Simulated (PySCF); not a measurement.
## BHF2: geometry relaxation

The run: geometry relaxation of BHF2, SMILES FBF. Method and program: HF/6-31G*, RHF (PySCF 2.14.0).

The geometry comes from this level: PBE0-D4/def2-TZVP symmetrised.

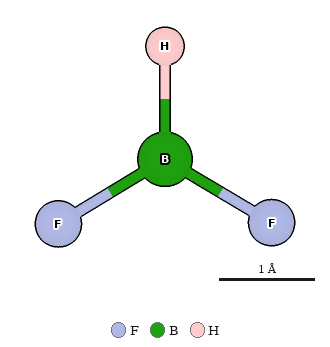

*The structure as given in the input (ball-and-stick view, seen on its broad side).*

Bond lengths as drawn: B–F 1.31 Å and B–H 1.19 Å.

## Input file (input.py)
```python
import numpy
from pyscf import gto, scf, symm
from pyscf.hessian import thermo
from pyscf.geomopt.geometric_solver import kernel as optimise

mol = gto.M(
    atom='''
F        1.133380       0.107122      -0.077703
B       -0.022714      -0.380850       0.309435
F       -1.116327       0.178806      -0.154609
H       -0.077814      -1.304450       1.059835
''',
    charge=0,
    max_memory=1860,
    basis='6-31g*',
    spin=0,
    verbose=3,
)

calc0 = scf.RHF(mol)
calc0.conv_tol = 1e-10
converged, mol_eq = optimise(calc0, maxsteps=80)
print('converged:', converged)
print(mol_eq.tostring())

calc0.reset(mol_eq)
mol = mol_eq
calc0.kernel()
etot = calc0.e_tot
print('E(%s) = %.9f' % ('HF', etot))
hess = calc0.Hessian().kernel()
modes = thermo.harmonic_analysis(mol, hess)
print('frequencies (1/cm)', numpy.round(modes['freq_wavenumber'], 1))
symm.geom.TOLERANCE = 1e-3  # for the symmetry number
th = thermo.thermo(calc0, modes['freq_au'], 298.15, 101325)
thermo.dump_thermo(mol, th)
```

Machine: 1 thread of Intel Xeon (Granite Rapids), 12 GiB of memory available, shared host.

Command:
```bash
OMP_NUM_THREADS=1 python input.py
```

## Log
```
#|     Arguments passed to driver run_optimizer():      |#
customengine              <pyscf.geomopt.geometric_solver.PySCFEngine object>
maxiter                   80
----------------------------------------------------------
Custom engine selected.
Bonds will be generated from interatomic distances less than 1.20 times sum of covalent radii
12 internal coordinates being used (instead of 12 Cartesians)
Internal coordinate system (atoms numbered from 1):
Distance 1-2
Distance 2-3
Distance 2-4
Angle 1-2-4
Angle 3-2-4
Out-of-Plane 2-1-3-4
Translation-X 1-4
Translation-Y 1-4
Translation-Z 1-4
Rotation-A 1-4
Rotation-B 1-4
Rotation-C 1-4
<class 'geometric.internal.Distance'> : 3
<class 'geometric.internal.Angle'> : 2
<class 'geometric.internal.OutOfPlane'> : 1
<class 'geometric.internal.TranslationX'> : 1
<class 'geometric.internal.TranslationY'> : 1
<class 'geometric.internal.TranslationZ'> : 1
<class 'geometric.internal.RotationA'> : 1
<class 'geometric.internal.RotationB'> : 1
<class 'geometric.internal.RotationC'> : 1
> ===== Optimization Info: ====
> Job type: Energy minimization
> Maximum number of optimization cycles: 80
> Initial / maximum trust radius (Angstrom): 0.100 / 0.300
> Convergence Criteria:
> Will converge when all 5 criteria are reached:
>  |Delta-E| < 1.00e-06
>  RMS-Grad  < 3.00e-04
>  Max-Grad  < 4.50e-04
>  RMS-Disp  < 1.20e-03
>  Max-Disp  < 1.80e-03
> === End Optimization Info ===

Geometry optimization cycle 1
Cartesian coordinates (Angstrom)
 Atom        New coordinates             dX        dY        dZ
   F   1.133380   0.107122  -0.077703    0.000000 -0.000000  0.000000
   B  -0.022714  -0.380850   0.309435    0.000000  0.000000  0.000000
   F  -1.116327   0.178806  -0.154609    0.000000  0.000000  0.000000
   H  -0.077814  -1.304450   1.059835    0.000000  0.000000  0.000000

WARN: Mole.unit (angstrom) is changed to Bohr

converged SCF energy = -224.258616272031
--------------- RHF_Scanner gradients ---------------
         x                y                z
0 F     0.0061644311     0.0027092654    -0.0021519217
1 B    -0.0000323207    -0.0005496490     0.0004478706
2 F    -0.0058171958     0.0030889011    -0.0025597699
3 H    -0.0003149146    -0.0052485176     0.0042638210
----------------------------------------------
cycle 1: E = -224.258616272  dE = -224.259  norm(grad) = 0.0120928
Step    0 : Gradient = 6.046e-03/7.069e-03 (rms/max) Energy = -224.2586162720
Hessian Eigenvalues: 4.50000e-02 5.00000e-02 5.00000e-02 ... 2.53121e-01 6.36516e-01 6.36521e-01

Geometry optimization cycle 2
Cartesian coordinates (Angstrom)
 Atom        New coordinates             dX        dY        dZ
   F   1.129324   0.102509  -0.073981   -0.004056 -0.004613  0.003722
   B  -0.022762  -0.381613   0.310037   -0.000048 -0.000763  0.000602
   F  -1.112840   0.173960  -0.150635    0.003487 -0.004846  0.003974
   H  -0.077197  -1.294229   1.051537    0.000617  0.010221 -0.008298
converged SCF energy = -224.258778984759
--------------- RHF_Scanner gradients ---------------
         x                y                z
0 F     0.0007065441     0.0000937577    -0.0000684129
1 B    -0.0000645744    -0.0010951098     0.0008836323
2 F    -0.0006931199     0.0001382854    -0.0001162027
3 H     0.0000511502     0.0008630666    -0.0006990167
----------------------------------------------
cycle 2: E = -224.258778985  dE = -0.000162713  norm(grad) = 0.0020606
Step    1 : Displace = 8.332e-03/1.318e-02 (rms/max) Trust = 1.000e-01 (=) Grad = 1.030e-03/1.409e-03 (rms/max) E (change) = -224.2587789848 (-1.627e-04) Quality = 0.960
Hessian Eigenvalues: 4.50000e-02 5.00000e-02 5.00000e-02 ... 2.95161e-01 5.72226e-01 6.36518e-01

Geometry optimization cycle 3
Cartesian coordinates (Angstrom)
 Atom        New coordinates             dX        dY        dZ
   F   1.126577   0.104270  -0.075461   -0.002747  0.001760 -0.001480
   B  -0.022821  -0.382538   0.310871   -0.000059 -0.000925  0.000834
   F  -1.109892   0.175540  -0.151921    0.002948  0.001580 -0.001286
   H  -0.077339  -1.296644   1.053470   -0.000142 -0.002415  0.001933
converged SCF energy = -224.258777362867
--------------- RHF_Scanner gradients ---------------
         x                y                z
0 F    -0.0005741688     0.0003998359    -0.0003388784
1 B    -0.0000470084    -0.0007758797     0.0006588128
2 F     0.0006199933     0.0003618762    -0.0002981299
3 H     0.0000011839     0.0000141675    -0.0000218045
----------------------------------------------
cycle 3: E = -224.258777363  dE = 1.62189e-06  norm(grad) = 0.00149917
Step    2 : Displace = 3.034e-03/3.583e-03 (rms/max) Trust = 1.414e-01 (+) Grad = 7.496e-04/1.019e-03 (rms/max) E (change) = -224.2587773629 (+1.622e-06) Quality = -0.341
Hessian Eigenvalues: 4.50081e-02 5.00000e-02 5.00000e-02 ... 5.04994e-01 6.36518e-01 6.85950e-01

Geometry optimization cycle 4
Cartesian coordinates (Angstrom)
 Atom        New coordinates             dX        dY        dZ
   F   1.127950   0.103382  -0.074718    0.001373 -0.000888  0.000743
   B  -0.022763  -0.381587   0.310067    0.000058  0.000951 -0.000804
   F  -1.111366   0.174744  -0.151276   -0.001474 -0.000797  0.000645
   H  -0.077296  -1.295911   1.052885    0.000043  0.000733 -0.000584
converged SCF energy = -224.258782039511
--------------- RHF_Scanner gradients ---------------
         x                y                z
0 F    -0.0001496709     0.0000848780    -0.0000751809
1 B    -0.0000061008    -0.0000959034     0.0000934090
2 F     0.0001594020     0.0000750968    -0.0000646698
3 H    -0.0000036303    -0.0000640713     0.0000464418
----------------------------------------------
cycle 4: E = -224.25878204  dE = -4.67664e-06  norm(grad) = 0.000307772
Step    3 : Displace = 1.490e-03/1.796e-03 (rms/max) Trust = 1.517e-03 (-) Grad = 1.539e-04/1.878e-04 (rms/max) E (change) = -224.2587820395 (-4.677e-06) Quality = 0.922
Hessian Eigenvalues: 4.50067e-02 5.00000e-02 5.00000e-02 ... 5.24363e-01 6.36518e-01 6.91870e-01

Geometry optimization cycle 5
Cartesian coordinates (Angstrom)
 Atom        New coordinates             dX        dY        dZ
   F   1.128395   0.103096  -0.074428    0.000444 -0.000286  0.000290
   B  -0.022749  -0.381449   0.309787    0.000014  0.000138 -0.000280
   F  -1.111846   0.174487  -0.151018   -0.000480 -0.000257  0.000258
   H  -0.077274  -1.295506   1.052617    0.000022  0.000405 -0.000268
converged SCF energy = -224.258782305454
--------------- RHF_Scanner gradients ---------------
         x                y                z
0 F     0.0000175555     0.0000145477     0.0000059191
1 B    -0.0000026196    -0.0000763883     0.0000068451
2 F    -0.0000169923     0.0000156538     0.0000047338
3 H     0.0000020564     0.0000461868    -0.0000174980
----------------------------------------------
cycle 5: E = -224.258782305  dE = -2.65943e-07  norm(grad) = 9.7178e-05
```

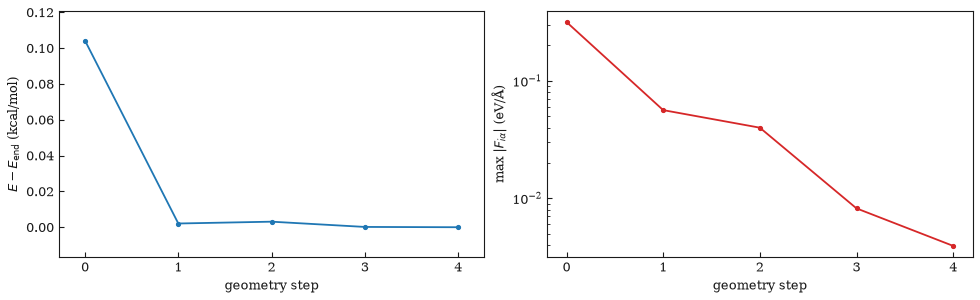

*Progress of the relaxation, step by step (steps are counted from 0).*

The atom that moves furthest after the best rigid fit is H4 (0.012 Å). By element the largest moves are H 0.012 Å, F 0.007 Å, B 0.001 Å. Among the contacts that change: B2–H4 1.191 → 1.179 Å, B2–F3 1.313 → 1.307 Å. The energy falls by 0.10 kcal/mol in 4 geometry steps. The largest force component goes from 0.32 to 0.0039 eV/Å. (Atoms are counted from 1 in the order of the input.)

```
Step    4 : Displace = 5.151e-04/6.029e-04 (rms/max) Trust = 2.145e-03 (+) Grad = 4.859e-05/7.674e-05 (rms/max) E (change) = -224.2587823055 (-2.659e-07) Quality = 0.928
Hessian Eigenvalues: 4.50067e-02 5.00000e-02 5.00000e-02 ... 5.24363e-01 6.36518e-01 6.91870e-01
Converged! =D

converged: True
F           1.12839474        0.10309589       -0.07442834
B          -0.02274932       -0.38144869        0.30978729
F          -1.11184640        0.17448676       -0.15101766
H          -0.07727401       -1.29550596        1.05261671
converged SCF energy = -224.258782305454
E(HF) = -224.258782305
frequencies (1/cm) [ 570.2 1015.4 1199.8 1237.3 1545.2 2872.6]
temperature 298.1500 [K]
pressure 101325.00 [Pa]
Rotational constants [GHz] 76.03028 10.57774 9.28584
Symmetry number 2
Zero-point energy (ZPE) 0.01923 [Eh]   50485.248 [J/mol]
                           tot       elec      trans        rot        vib
Entropy [J/mol/K]       243.651      0.000    157.489     83.323      2.838
Cv [J/mol/K]             32.924      0.000     12.472     12.472      7.981
Cp [J/mol/K]             41.238      0.000     20.786     12.472      7.981
Internal energy [J/mol]                      3718.434   3718.434  51134.109
Internal energy [Eh]   -224.23647  -224.25878
Enthalpy [J/mol]                             6197.391   3718.434  51134.109
Enthalpy [Eh]          -224.23553
Gibbs free energy [J/mol]                  -40757.979 -21124.408  50287.823
Gibbs free energy [Eh] -224.26320
```

## Trajectory as extended XYZ (Å, eV, eV/Å), 5 frames, from step=0 to step=4
```
4
Properties=species:S:1:pos:R:3:forces:R:3 step=0 energy=-6102.38783
F     1.1334    0.1071   -0.0777   -0.3170  -0.1393   0.1107
B    -0.0227   -0.3809    0.3094    0.0017   0.0283  -0.0230
F    -1.1163    0.1788   -0.1546    0.2991  -0.1588   0.1316
H    -0.0778   -1.3045    1.0598    0.0162   0.2699  -0.2193
4
Properties=species:S:1:pos:R:3:forces:R:3 step=1 energy=-6102.39225
F     1.1293    0.1025   -0.0740   -0.0363  -0.0048   0.0035
B    -0.0228   -0.3816    0.3100    0.0033   0.0563  -0.0454
F    -1.1128    0.1740   -0.1506    0.0356  -0.0071   0.0060
H    -0.0772   -1.2942    1.0515   -0.0026  -0.0444   0.0359
4
Properties=species:S:1:pos:R:3:forces:R:3 step=2 energy=-6102.39221
F     1.1266    0.1043   -0.0755    0.0295  -0.0206   0.0174
B    -0.0228   -0.3825    0.3109    0.0024   0.0399  -0.0339
F    -1.1099    0.1755   -0.1519   -0.0319  -0.0186   0.0153
H    -0.0773   -1.2966    1.0535   -0.0001  -0.0007   0.0011
4
Properties=species:S:1:pos:R:3:forces:R:3 step=3 energy=-6102.39234
F     1.1280    0.1034   -0.0747    0.0077  -0.0044   0.0039
B    -0.0228   -0.3816    0.3101    0.0003   0.0049  -0.0048
F    -1.1114    0.1747   -0.1513   -0.0082  -0.0039   0.0033
H    -0.0773   -1.2959    1.0529    0.0002   0.0033  -0.0024
4
Properties=species:S:1:pos:R:3:forces:R:3 step=4 energy=-6102.39234
F     1.1284    0.1031   -0.0744   -0.0009  -0.0007  -0.0003
B    -0.0227   -0.3814    0.3098    0.0001   0.0039  -0.0004
F    -1.1118    0.1745   -0.1510    0.0009  -0.0008  -0.0002
H    -0.0773   -1.2955    1.0526   -0.0001  -0.0024   0.0009
```

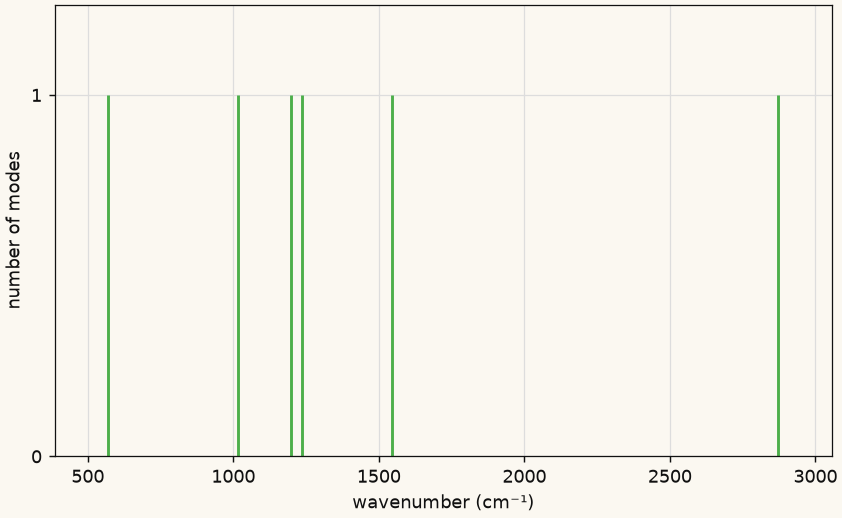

*Harmonic vibrational wavenumbers from the force constants; neighbouring modes closer than 10 cm⁻¹ are counted in one stick.*

6 modes from 570 to 2873 cm⁻¹, none imaginary.

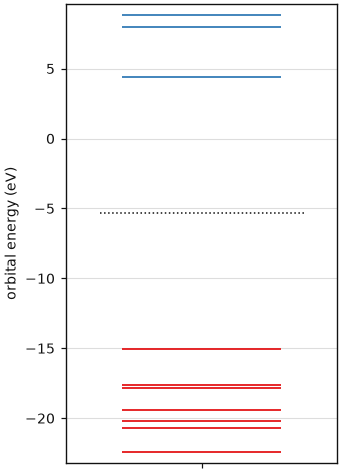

*Orbital energies near the frontier; the dotted line parts filled from empty levels, and levels within 0.02 eV of each other stand side by side.*

Highest filled −15.07 eV, lowest empty 4.39 eV, 19.46 eV apart.

## Key numbers

| quantity | value |
| --- | --- |
| outcome | converged |
| total energy | −224.258782 hartree |
| basis functions | 44 |
| HOMO | −15.07 eV |
| LUMO | 4.39 eV |
| zero-point energy | 0.019229 hartree |
| dipole moment | 0.98 D |
| wavenumbers, lowest and highest | 570 and 2873 cm⁻¹ |
| wall time | 7.8 s |
| peak memory | 0.14 GiB |
